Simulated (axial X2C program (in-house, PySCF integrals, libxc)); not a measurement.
Relativistic diatomic calculation, with input and output: Te₂

System: Te₂, single determinant with Ω = 0 (not the lowest found).
Method: PBE0, two-component X2C with atomic mean-field Coulomb and Gaunt terms, Te dyall-cv3z (cores contracted) (axial X2C program (in-house, PySCF integrals, libxc)).

### The input
```
{"zs": [52, 52], "q": 0, "bas": ["dyall-cv3z", "dyall-cv3z"], "levels": ["PBE0", "HF", "BLYP"], "cc": true, "r0": 2.56, "thr": -1.0, "nmax": 90, "npts": 10, "nst": 2, "ntry": 6}
```

The line is the task of a batch: nuclear charges, charge, bases, the levels to run, a first guess of the distance and further settings. This report covers PBE0 with spin-orbit coupling. The log is that of the reference distance 2.564 Å.

Hardware: 1 thread of AMD EPYC (Zen 3), 24 GiB of memory available, shared host.

The run was one of a batch that the task file lists, launched with:
```bash
python <driver script> task.json out
```

### Log
```
two-component X2C + atomic mean field  PBE0
basis functions 248  fitting functions 1260  grid points 5802
iter        total energy     max residual
   1     -13581.284581225     3.71e-01
   2     -13581.290188387     6.77e-04
   3     -13581.290189951     7.37e-05
   4     -13581.290189956     3.52e-05
   5     -13581.290189982     6.13e-06
   6     -13581.290189982     2.60e-06
converged
one-electron -19741.50533628  Coulomb 5964.69412793  exact exchange -87.33541650  xc functional -267.12587236  nuclear repulsion 558.07144241  atomic mean-field constant -8.08913518
```

### The points of the curve

```csv
R (Å),E (hartree),"dipole (D; origin at the first atom, positive when the second is positive)",highest filled (eV),lowest empty (eV)
2.231,−13581.241726,0.00,−5.56,−3.43
2.333,−13581.270524,0.00,−5.73,−3.61
2.410,−13581.282613,0.00,−5.86,−3.74
2.487,−13581.288667,0.00,−5.97,−3.86
2.564,−13581.290190,0.00,−6.08,−3.98
2.654,−13581.287773,0.00,−6.20,−4.11
2.744,−13581.282155,0.00,−6.31,−4.23
2.859,−13581.271904,0.00,−6.43,−4.37
3.000,−13581.256843,0.00,−6.55,−4.52
```

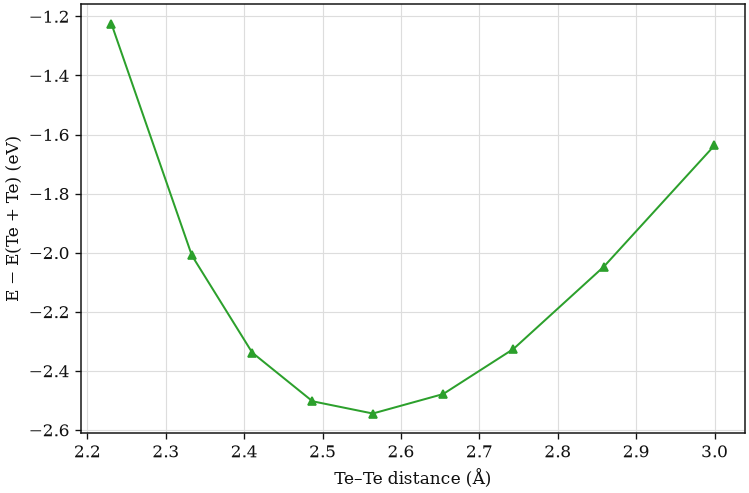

Energy at 9 bond lengths, for one set of occupations held fixed; the line joins the points. A polynomial of degree 6 through 9 points gives rₑ = 2.556 Å, ωₑ = 257.9 cm⁻¹, ωₑxₑ = 0.42 cm⁻¹ and Bₑ = 0.03971 cm⁻¹. The minimum lies 2.54 eV below Te + Te, each computed as one determinant at the same level.

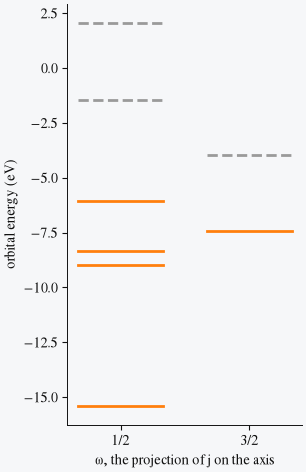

Orbital energies near the frontier at 2.56 Å, filled (solid) and empty (dashed); the Kramers partners at −ω are degenerate and not drawn. The highest filled spinor (1/2; 48 % Te p, 48 % Te p) lies at −6.08 eV, the lowest empty one (3/2; 47 % Te p, 47 % Te p) at −3.98 eV.

### Key numbers

```tsv
quantity	value
outcome	converged
bond length rₑ	2.556 Å
ωₑ	257.9 cm⁻¹
energy at the minimum	−13581.29021 hartree
depth below the fragments	2.54 eV
wall time	9.7 s
peak memory	0.86 GiB
```

### Notes

To bear in mind: 9 of the 10 points asked for were kept.
